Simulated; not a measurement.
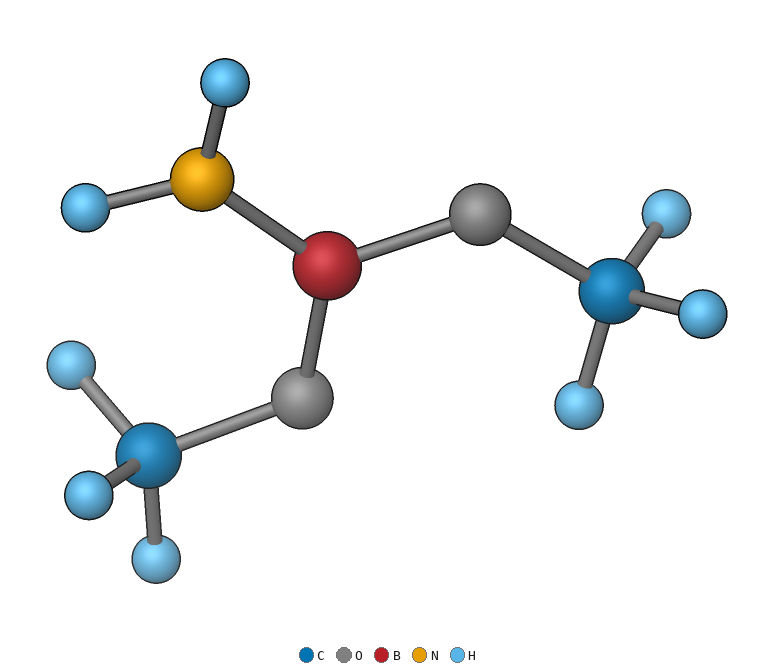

The computed structure is the end point of a PBE-D4/def2-SVP optimisation. No frequency run is at hand to confirm it as a minimum.

Give the structural formula.

SMILES: COB(N)OC

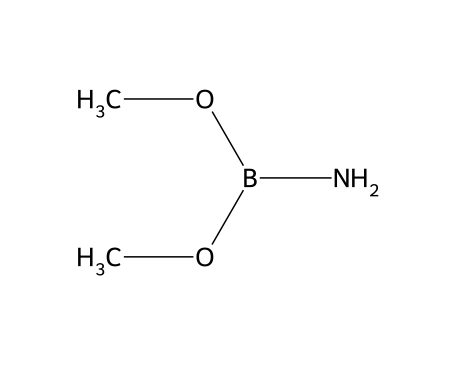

Time and hardware: a run of the calculation behind this (14 atoms in its input) needed 24 s (wall time) on 8 threads of Arm Neoverse V1. The host was shared, and the program was a development build.
